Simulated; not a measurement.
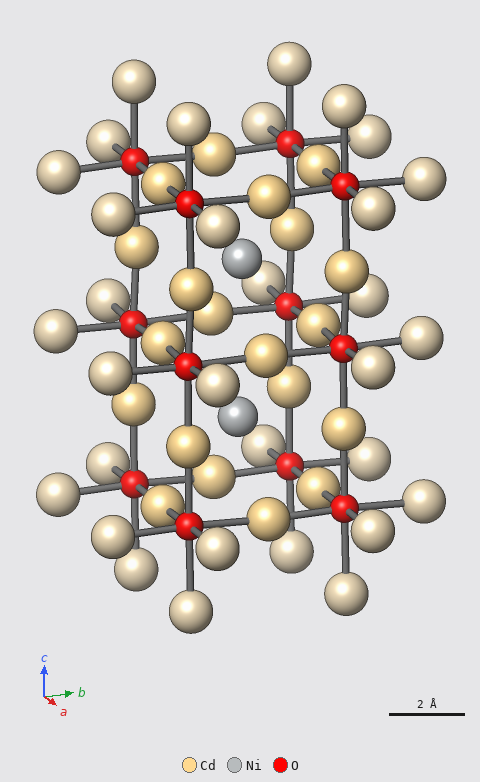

The starting structure (ball-and-stick view of the cell of the calculation, seen slightly off an axis; neighbours outside the cell are drawn fainter).

# Run report: Cd3NiO, geometry relaxation (part 1 of 2)

- system: Cd3NiO (P1, 10 atoms in the cell)
- method: DFT PBE, scalar-relativistic, plane waves, PAW

The structure was made by a generator, so it may or may not be a known phase. The run did not end well.

### The input
```yaml
crystal:
  lattice:
    - [4.4305525888, -0.0122505701, 0.0081328577]
    - [-0.0122505701, 4.4182404749, 0.0387222392]
    - [0.0162657153, 0.0774444785, 8.9762393515]
  atoms:
    - { symbol: Cd, position: [-0.0142361932, 0.5134917105, -0.00401102] }
    - { symbol: Cd, position: [0.0065934281, 0.4892152473, 0.5069946909] }
    - { symbol: Cd, position: [0.0045386118, -0.0090582633, 0.2529532078] }
    - { symbol: Cd, position: [-0.0009037156, 0.0111936847, 0.7389606017] }
    - { symbol: Cd, position: [0.5051395228, 0.0029386092, 0.0003605856] }
    - { symbol: Cd, position: [0.4897791853, 0.0080442276, 0.5056368186] }
    - { symbol: Ni, position: [0.4988681104, 0.4883594622, 0.2514310075] }
    - { symbol: Ni, position: [0.5021439736, 0.5120338681, 0.7401927316] }
    - { symbol: O, position: [0.0007118723, -0.0028683945, 0.0051022825] }
    - { symbol: O, position: [0.0073652045, -0.0133501517, 0.5023790939] }
basis:
  ecutwfc: 420
kpoints:
  mp_grid: { grid: [6, 6, 4] }
hamiltonian:
  xc: pbe
scf:
  occupations: { method: gaussian, width: 0.2 }
  lower_state_search: "off"
output:
  forces: true
  stress: true
  eigenvalues: true
relax:
  adjacent_minimum: "off"
  f_tol: 0.025
  max_steps: 60
  cell: { stress_tol: 0.25 }
```

Hardware: 1 thread of Intel Xeon (Sapphire Rapids), 32 GiB of memory available, shared host.

Command:
```bash
dft run input.yaml --threads 1 --pin off --max-ram 2560MiB --backend cpu --events-out ev --progress --plain --runs-dir out
```

### The program's output
```
Engine: dft, x86_64-unknown-linux-gnu
Pseudopotentials: kind: paw
Pseudopotential: Cd, paw, valence charge 20, recommended cutoff 420 eV (normal), Cd.paw
Pseudopotential: Ni, paw, valence charge 18, recommended cutoff 420 eV (normal), Ni.paw
Pseudopotential: O, paw, valence charge 6, recommended cutoff 420 eV (normal), O.paw
Functional definition: PBE
  parameter kappa = 0.804
  parameter beta = 0.06672455060314922
  exchange = pbe_x(kappa = kappa, mu = beta*pi^2/3)
  correlation = pbe_c(beta = beta)
Crystal: 10 atoms, lattice volume = 175.697 Å³
Basis set: ecut = 420 eV, 3463 PW (Γ), exchange–correlation on 60×60×128 points (8 copies of the dense FFT grid, shifted against one another)
Bands: 101, of which v1, the nominal top of the filled ones, is band 84 counted from 1 (83 counted from 0)
Symmetry: 1 space group operations
Space group: P1 (ITA 1), of the structure as read, at distance tolerance 5.6e-5 Å
k-points: 76 of 144 (time reversal used)
Non-local potential: Cd, projectors of the file, l = 0: 3, l = 1: 2, l = 2: 2, l = 3: 1
Non-local potential: Ni, projectors of the file, l = 0: 3, l = 1: 2, l = 2: 3, l = 3: 1
Non-local potential: O, projectors of the file, l = 0: 2, l = 1: 2, l = 2: 1
PAW form: soft (Blöchl's): semilocal exchange-correlation on the pseudo side does not see the compensation charge
PAW one-centre angular grid: Cd, 590 points (default); XC on 64 Gauss nodes
PAW one-centre angular grid: Ni, 590 points (default); XC on 64 Gauss nodes
PAW one-centre angular grid: O, 110 points (default); XC on 64 Gauss nodes
Initial density: superposition of atomic densities (neutral atoms: chi_scale 0, normalization atom), corrected by the library's trained network
Initial wavefunctions: pseudopotential atomic-orbital guess
Functional: x = pbe(κ = 0.804, μ = 0.2195149727645171), c = pbe(β = 0.06672455060314922)
SCF iter   1: F=—  HF=-62334.837739 eV  |F-HF|=—  |Δ(HF+E_count)|=         —  Δρ=8.65e-3  dr2=1.41e-1  ethr=1.77e-3  ⟨swp⟩=5.4  Hψ=25601  notcnv=0  defer=20
preconditioner: auto → Kerker (q_TF=auto, 2.708 Å⁻¹)  [metal: Δε(μ)=0.038 eV  Ē_g=11.429 eV  σ=0.200 eV  W_gap=0.11  n_scr=54 (ndim 8)  ℏωp=28.6 eV  f_vac=0.000  D(μ)=3.66/eV (n_scr^D=16)]
SCF iter   2: F=—  HF=-62334.832118 eV  |F-HF|=—  |Δ(HF+E_count)|=   5.62e-3  Δρ=3.90e-3  dr2=3.40e-2  ethr=8.37e-5  ⟨swp⟩=1.0  Hψ=8892  notcnv=0  defer=20
SCF iter   3: F=—  HF=-62334.829710 eV  |F-HF|=—  |Δ(HF+E_count)|=   2.41e-3  Δρ=6.38e-4  dr2=1.42e-3  ethr=2.03e-5  ⟨swp⟩=1.5  Hψ=7118  notcnv=0  defer=20
SCF iter   4: F=—  HF=-62334.829641 eV  |F-HF|=—  |Δ(HF+E_count)|=   6.93e-5  Δρ=2.80e-4  dr2=1.62e-4  ethr=8.47e-7  ⟨swp⟩=1.9  Hψ=8739  notcnv=0  defer=20
SCF iter   5: F=—  HF=-62334.829626 eV  |F-HF|=—  |Δ(HF+E_count)|=   1.47e-5  Δρ=7.22e-5  dr2=2.25e-5  ethr=9.67e-8  ⟨swp⟩=2.1  Hψ=10830  notcnv=0  defer=20
SCF iter   6: F=—  HF=-62334.829457 eV  |F-HF|=—  |Δ(HF+E_count)|=   1.69e-4  Δρ=2.61e-5  dr2=3.97e-6  ethr=1.34e-8  ⟨swp⟩=2.1  Hψ=11982  notcnv=0  defer=20
SCF iter   7: F=—  HF=-62334.829457 eV  |F-HF|=—  |Δ(HF+E_count)|=   3.05e-7  Δρ=1.24e-5  dr2=4.56e-7  ethr=2.36e-9  ⟨swp⟩=2.0  Hψ=9292  notcnv=0  defer=20
SCF iter   8: F=—  HF=-62334.829457 eV  |F-HF|=—  |Δ(HF+E_count)|=   5.71e-8  Δρ=5.57e-6  dr2=1.32e-7  ethr=5.95e-11  ⟨swp⟩=9.1  Hψ=33997  notcnv=0
SCF iter   9: F=-62334.829457 eV  HF=-62334.829457 eV  |F-HF|=1.27e-8  |Δ(HF+E_count)|=   1.27e-8  Δρ=2.00e-6  dr2=1.62e-8  ethr=5.95e-11  ⟨swp⟩=3.0  Hψ=20792  notcnv=0
SCF 1 converged in 9 iterations: F = -62334.829457 eV  dr2 = 1.62e-8
  greatest PAW one-centre occupation: 1.001 electrons in one spin orbital (limit 2), on the Ni atom at site 6 (counted from 0), in its partial waves of l = 1
relax step   1: F+E_penalty+E_count = -62334.82945663 eV  Δ(F+E_penalty+E_count) = +0.000e0 eV  max|allowed force component| = 1.824e0 eV/Å  Δτ_max = 0.0000 Å  P = +4.338 GPa  Ω = 175.697 Å³  (9 SCF iters, dr2 threshold 1.00e-7 eV, accepted)
Crystal: 10 atoms, lattice volume = 183.519 Å³
Basis set: ecut = 420 eV, 3609 PW (Γ), exchange–correlation on 60×60×128 points (8 copies of the dense FFT grid, shifted against one another)
Initial density: handed on by an earlier stage of this run
Initial wavefunctions: those handed on with the density
iter 1 solved again at ethr=4.36e-4 eV; its pass at ethr=3.10e-3 eV (dr2=7.33e-1 eV) is discarded
SCF iter   1: F=—  HF=-62335.161649 eV  |F-HF|=—  |Δ(HF+E_count)|=         —  Δρ=1.87e-2  dr2=7.36e-1  ethr=4.36e-4  ⟨swp⟩=1.7  Hψ=32712  notcnv=0
preconditioner: auto → Kerker (q_TF=auto, 2.688 Å⁻¹)  [metal: Δε(μ)=0.015 eV  Ē_g=11.222 eV  σ=0.200 eV  W_gap=0.04  n_scr=54 (ndim 8)  ℏωp=28.0 eV  f_vac=0.000  D(μ)=4.70/eV (n_scr^D=38)]
SCF iter   2: F=—  HF=-62335.125703 eV  |F-HF|=—  |Δ(HF+E_count)|=   3.59e-2  Δρ=9.43e-3  dr2=2.30e-1  ethr=4.36e-4  ⟨swp⟩=1.0  Hψ=7676  notcnv=0
SCF iter   3: F=—  HF=-62335.107313 eV  |F-HF|=—  |Δ(HF+E_count)|=   1.84e-2  Δρ=1.76e-3  dr2=1.38e-2  ethr=1.37e-4  ⟨swp⟩=1.0  Hψ=7676  notcnv=0
SCF iter   4: F=—  HF=-62335.106202 eV  |F-HF|=—  |Δ(HF+E_count)|=   1.11e-3  Δρ=8.36e-4  dr2=1.42e-3  ethr=8.24e-6  ⟨swp⟩=1.3  Hψ=7709  notcnv=0
SCF iter   5: F=—  HF=-62335.105973 eV  |F-HF|=—  |Δ(HF+E_count)|=   2.29e-4  Δρ=1.72e-4  dr2=1.23e-4  ethr=8.47e-7  ⟨swp⟩=2.0  Hψ=10704  notcnv=0
SCF iter   6: F=—  HF=-62335.105975 eV  |F-HF|=—  |Δ(HF+E_count)|=   2.70e-6  Δρ=7.66e-5  dr2=1.29e-5  ethr=7.31e-8  ⟨swp⟩=2.1  Hψ=13325  notcnv=0
SCF iter   7: F=—  HF=-62335.105974 eV  |F-HF|=—  |Δ(HF+E_count)|=   1.33e-6  Δρ=3.74e-5  dr2=3.87e-6  ethr=7.68e-9  ⟨swp⟩=2.8  Hψ=13860  notcnv=0
SCF iter   8: F=-62335.105973 eV  HF=-62335.105974 eV  |F-HF|=3.75e-7  |Δ(HF+E_count)|=   3.33e-7  Δρ=1.07e-5  dr2=4.97e-7  ethr=5.95e-10  ⟨swp⟩=4.6  Hψ=31516  notcnv=0
SCF 2 converged in 8 iterations: F = -62335.105973 eV  dr2 = 4.97e-7
relax step   2: F+E_penalty+E_count = -62335.10597328 eV  Δ(F+E_penalty+E_count) = -2.765e-1 eV  max|allowed force component| = 2.637e-1 eV/Å  Δτ_max = 0.1109 Å  P = +0.037 GPa  Ω = 183.519 Å³  energy of the carried Pulay correction = -8.815e-3 eV  (8 SCF iters, dr2 threshold 1.00e-6 eV, accepted)
Crystal: 10 atoms, lattice volume = 183.744 Å³
Basis set: ecut = 420 eV, 3615 PW (Γ), exchange–correlation on 60×60×128 points (8 copies of the dense FFT grid, shifted against one another)
iter 1 solved again at ethr=3.99e-5 eV; its pass at ethr=3.10e-3 eV (dr2=6.70e-2 eV) is discarded
SCF iter   1: F=—  HF=-62335.142248 eV  |F-HF|=—  |Δ(HF+E_count)|=         —  Δρ=4.04e-3  dr2=6.58e-2  ethr=3.99e-5  ⟨swp⟩=1.5  Hψ=26859  notcnv=0
preconditioner: auto → Kerker (q_TF=auto, 2.688 Å⁻¹)  [metal: Δε(μ)=0.014 eV  Ē_g=11.188 eV  σ=0.200 eV  W_gap=0.04  n_scr=54 (ndim 8)  ℏωp=27.9 eV  f_vac=0.000  D(μ)=3.92/eV (n_scr^D=20)]
SCF iter   2: F=—  HF=-62335.135879 eV  |F-HF|=—  |Δ(HF+E_count)|=   6.37e-3  Δρ=2.26e-3  dr2=2.81e-2  ethr=3.92e-5  ⟨swp⟩=1.0  Hψ=7676  notcnv=0
SCF iter   3: F=—  HF=-62335.131712 eV  |F-HF|=—  |Δ(HF+E_count)|=   4.17e-3  Δρ=4.00e-4  dr2=1.48e-3  ethr=1.68e-5  ⟨swp⟩=2.0  Hψ=8606  notcnv=0
SCF iter   4: F=—  HF=-62335.131593 eV  |F-HF|=—  |Δ(HF+E_count)|=   1.19e-4  Δρ=2.43e-4  dr2=2.08e-4  ethr=8.83e-7  ⟨swp⟩=1.5  Hψ=8364  notcnv=0
SCF iter   5: F=—  HF=-62335.131520 eV  |F-HF|=—  |Δ(HF+E_count)|=   7.31e-5  Δρ=8.70e-5  dr2=4.65e-5  ethr=1.24e-7  ⟨swp⟩=2.1  Hψ=12751  notcnv=0
SCF iter   6: F=—  HF=-62335.131516 eV  |F-HF|=—  |Δ(HF+E_count)|=   3.81e-6  Δρ=3.10e-5  dr2=4.04e-6  ethr=2.77e-8  ⟨swp⟩=1.0  Hψ=7676  notcnv=0
SCF iter   7: F=-62335.131515 eV  HF=-62335.131516 eV  |F-HF|=4.53e-7  |Δ(HF+E_count)|=   3.68e-7  Δρ=1.58e-5  dr2=5.52e-7  ethr=5.95e-10  ⟨swp⟩=6.5  Hψ=34189  notcnv=0
SCF 3 converged in 7 iterations: F = -62335.131515 eV  dr2 = 5.52e-7
relax step   3: F+E_penalty+E_count = -62335.13151523 eV  Δ(F+E_penalty+E_count) = -2.554e-2 eV  max|allowed force component| = 2.151e-1 eV/Å  Δτ_max = 0.0474 Å  P = -0.072 GPa  Ω = 183.744 Å³  energy of the carried Pulay correction = -9.063e-3 eV  (7 SCF iters, dr2 threshold 1.00e-6 eV, accepted)
Crystal: 10 atoms, lattice volume = 183.631 Å³
Basis set: ecut = 420 eV, 3607 PW (Γ), exchange–correlation on 60×60×128 points (8 copies of the dense FFT grid, shifted against one another)
iter 1 solved again at ethr=1.02e-3 eV; its pass at ethr=3.10e-3 eV (dr2=1.71e0 eV) is discarded
SCF iter   1: F=—  HF=-62335.526770 eV  |F-HF|=—  |Δ(HF+E_count)|=         —  Δρ=2.31e-2  dr2=1.73e0  ethr=1.02e-3  ⟨swp⟩=1.5  Hψ=34467  notcnv=0
preconditioner: auto → Kerker (q_TF=auto, 2.688 Å⁻¹)  [metal: Δε(μ)=0.015 eV  Ē_g=11.246 eV  σ=0.200 eV  W_gap=0.04  n_scr=54 (ndim 8)  ℏωp=27.9 eV  f_vac=0.000  D(μ)=2.95/eV (n_scr^D=16)]
SCF iter   2: F=—  HF=-62335.368703 eV  |F-HF|=—  |Δ(HF+E_count)|=   1.58e-1  Δρ=1.11e-2  dr2=6.56e-1  ethr=1.02e-3  ⟨swp⟩=1.3  Hψ=7718  notcnv=0
SCF iter   3: F=—  HF=-62335.272060 eV  |F-HF|=—  |Δ(HF+E_count)|=   9.66e-2  Δρ=2.52e-3  dr2=6.12e-2  ethr=3.90e-4  ⟨swp⟩=2.0  Hψ=9537  notcnv=0  defer=32
SCF iter   4: F=—  HF=-62335.266081 eV  |F-HF|=—  |Δ(HF+E_count)|=   5.98e-3  Δρ=1.90e-3  dr2=1.25e-2  ethr=3.64e-5  ⟨swp⟩=2.0  Hψ=11529  notcnv=0  defer=32
SCF iter   5: F=—  HF=-62335.264453 eV  |F-HF|=—  |Δ(HF+E_count)|=   1.63e-3  Δρ=8.27e-4  dr2=3.01e-3  ethr=7.41e-6  ⟨swp⟩=2.0  Hψ=7907  notcnv=0  defer=32
SCF iter   6: F=—  HF=-62335.264268 eV  |F-HF|=—  |Δ(HF+E_count)|=   1.84e-4  Δρ=2.16e-4  dr2=3.67e-4  ethr=1.79e-6  ⟨swp⟩=1.2  Hψ=6999  notcnv=0  defer=32
SCF iter   7: F=—  HF=-62335.264181 eV  |F-HF|=—  |Δ(HF+E_count)|=   8.78e-5  Δρ=1.03e-4  dr2=2.28e-5  ethr=2.18e-7  ⟨swp⟩=2.0  Hψ=8797  notcnv=0  defer=66
SCF iter   8: F=—  HF=-62335.264176 eV  |F-HF|=—  |Δ(HF+E_count)|=   4.67e-6  Δρ=4.77e-5  dr2=5.04e-6  ethr=1.36e-8  ⟨swp⟩=2.0  Hψ=13277  notcnv=0  defer=68
SCF iter   9: F=-62335.264175 eV  HF=-62335.264175 eV  |F-HF|=3.05e-7  |Δ(HF+E_count)|=   7.92e-7  Δρ=1.16e-5  dr2=4.15e-7  ethr=5.95e-10  ⟨swp⟩=8.8  Hψ=40672  notcnv=0
SCF 4 converged in 9 iterations: F = -62335.264175 eV  dr2 = 4.15e-7
relax step   4: F+E_penalty+E_count = -62335.26417486 eV  Δ(F+E_penalty+E_count) = -1.327e-1 eV  max|allowed force component| = 5.770e-1 eV/Å  Δτ_max = 0.1973 Å  P = +0.514 GPa  Ω = 183.631 Å³  energy of the carried Pulay correction = -8.939e-3 eV  (9 SCF iters, dr2 threshold 1.00e-6 eV, accepted)
Crystal: 10 atoms, lattice volume = 183.909 Å³
iter 1 solved again at ethr=1.03e-3 eV; its pass at ethr=3.10e-3 eV (dr2=1.73e0 eV) is discarded
SCF iter   1: F=—  HF=-62335.633505 eV  |F-HF|=—  |Δ(HF+E_count)|=         —  Δρ=2.34e-2  dr2=1.72e0  ethr=1.03e-3  ⟨swp⟩=1.6  Hψ=38113  notcnv=0
preconditioner: auto → Kerker (q_TF=auto, 2.687 Å⁻¹)  [metal: Δε(μ)=0.056 eV  Ē_g=11.337 eV  σ=0.200 eV  W_gap=0.16  n_scr=54 (ndim 8)  ℏωp=27.9 eV  f_vac=0.004  D(μ)=2.65/eV (n_scr^D=16)]
SCF iter   2: F=—  HF=-62335.436937 eV  |F-HF|=—  |Δ(HF+E_count)|=   1.97e-1  Δρ=1.20e-2  dr2=6.96e-1  ethr=1.02e-3  ⟨swp⟩=1.7  Hψ=7902  notcnv=0
SCF iter   3: F=—  HF=-62335.314075 eV  |F-HF|=—  |Δ(HF+E_count)|=   1.23e-1  Δρ=2.86e-3  dr2=6.51e-2  ethr=4.14e-4  ⟨swp⟩=2.0  Hψ=9939  notcnv=0  defer=53
SCF iter   4: F=—  HF=-62335.308907 eV  |F-HF|=—  |Δ(HF+E_count)|=   5.17e-3  Δρ=1.66e-3  dr2=1.32e-2  ethr=3.87e-5  ⟨swp⟩=1.2  Hψ=8482  notcnv=0  defer=53
SCF iter   5: F=—  HF=-62335.307218 eV  |F-HF|=—  |Δ(HF+E_count)|=   1.69e-3  Δρ=8.35e-4  dr2=3.28e-3  ethr=7.88e-6  ⟨swp⟩=2.0  Hψ=7642  notcnv=0  defer=53
SCF iter   6: F=—  HF=-62335.306995 eV  |F-HF|=—  |Δ(HF+E_count)|=   2.22e-4  Δρ=2.28e-4  dr2=2.93e-4  ethr=1.95e-6  ⟨swp⟩=1.9  Hψ=9252  notcnv=0  defer=53
SCF iter   7: F=—  HF=-62335.306960 eV  |F-HF|=—  |Δ(HF+E_count)|=   3.54e-5  Δρ=8.96e-5  dr2=1.86e-5  ethr=1.74e-7  ⟨swp⟩=2.1  Hψ=11403  notcnv=0  defer=58
SCF iter   8: F=—  HF=-62335.306956 eV  |F-HF|=—  |Δ(HF+E_count)|=   3.48e-6  Δρ=4.62e-5  dr2=5.97e-6  ethr=1.11e-8  ⟨swp⟩=2.0  Hψ=13337  notcnv=0  defer=58
SCF iter   9: F=-62335.306955 eV  HF=-62335.306956 eV  |F-HF|=3.01e-7  |Δ(HF+E_count)|=   6.29e-7  Δρ=1.29e-5  dr2=5.07e-7  ethr=5.95e-10  ⟨swp⟩=9.4  Hψ=38752  notcnv=0
SCF 5 converged in 9 iterations: F = -62335.306955 eV  dr2 = 5.07e-7
relax step   5: F+E_penalty+E_count = -62335.30695535 eV  Δ(F+E_penalty+E_count) = -4.278e-2 eV  max|allowed force component| = 1.016e0 eV/Å  Δτ_max = 0.1923 Å  P = +2.386 GPa  Ω = 183.909 Å³  energy of the carried Pulay correction = -9.245e-3 eV  (9 SCF iters, dr2 threshold 1.00e-6 eV, accepted)
Crystal: 10 atoms, lattice volume = 185.642 Å³
Basis set: ecut = 420 eV, 3645 PW (Γ), exchange–correlation on 60×60×128 points (8 copies of the dense FFT grid, shifted against one another)
iter 1 solved again at ethr=2.64e-4 eV; its pass at ethr=3.10e-3 eV (dr2=4.44e-1 eV) is discarded
SCF iter   1: F=—  HF=-62335.731558 eV  |F-HF|=—  |Δ(HF+E_count)|=         —  Δρ=1.28e-2  dr2=4.46e-1  ethr=2.64e-4  ⟨swp⟩=1.4  Hψ=38584  notcnv=0
preconditioner: auto → LDOS  [metal: Δε(μ)=0.032 eV  Ē_g=11.283 eV  σ=0.200 eV  W_gap=0.09  n_scr=54 (ndim 8)  ℏωp=27.8 eV  f_vac=0.026  D(μ)=2.94/eV (n_scr^D=16)  β→1.0]
SCF iter   2: F=—  HF=-62335.736120 eV  |F-HF|=—  |Δ(HF+E_count)|=   4.56e-3  Δρ=1.10e-2  dr2=4.12e-1  ethr=2.64e-4  ⟨swp⟩=2.4  Hψ=13594  notcnv=0
SCF iter   3: F=—  HF=-62335.623746 eV  |F-HF|=—  |Δ(HF+E_count)|=   1.12e-1  Δρ=2.17e-3  dr2=6.34e-3  ethr=2.45e-4  ⟨swp⟩=2.0  Hψ=12797  notcnv=0  defer=44
SCF iter   4: F=—  HF=-62335.623601 eV  |F-HF|=—  |Δ(HF+E_count)|=   1.46e-4  Δρ=2.07e-3  dr2=5.88e-3  ethr=3.77e-6  ⟨swp⟩=2.0  Hψ=13852  notcnv=0  defer=44
SCF iter   5: F=—  HF=-62335.623380 eV  |F-HF|=—  |Δ(HF+E_count)|=   2.21e-4  Δρ=7.10e-4  dr2=7.67e-4  ethr=3.50e-6  ⟨swp⟩=1.4  Hψ=7754  notcnv=0  defer=44
```

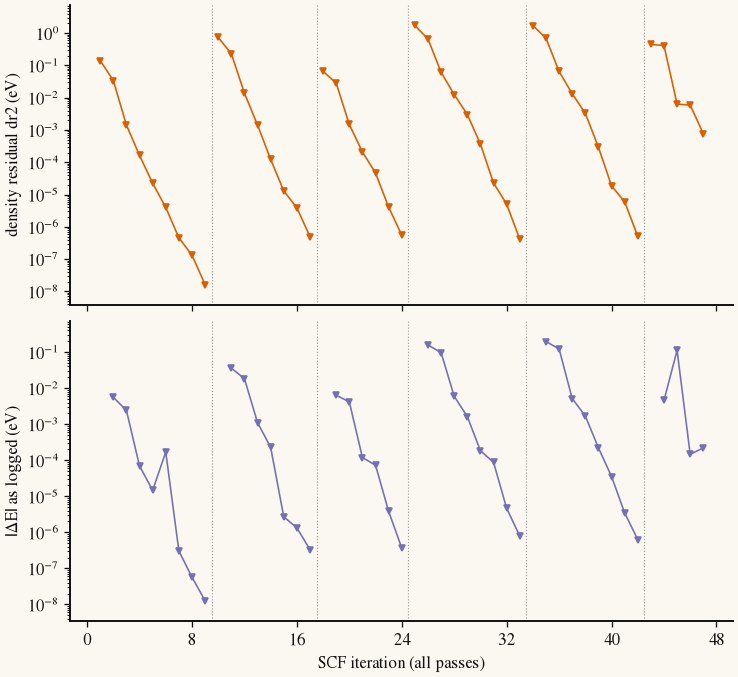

Convergence of the self-consistent field: density residual dr2 and size of the energy change against the SCF iteration. Dotted lines part the SCF passes that the log prints in full.

The PBE cell relaxation behind this (10 atoms in its input) was stopped at its time limit after 9.3 min of wall time on one thread of Intel Xeon Platinum 8488C (Sapphire Rapids). The machine was shared with other jobs. The program was a development build.
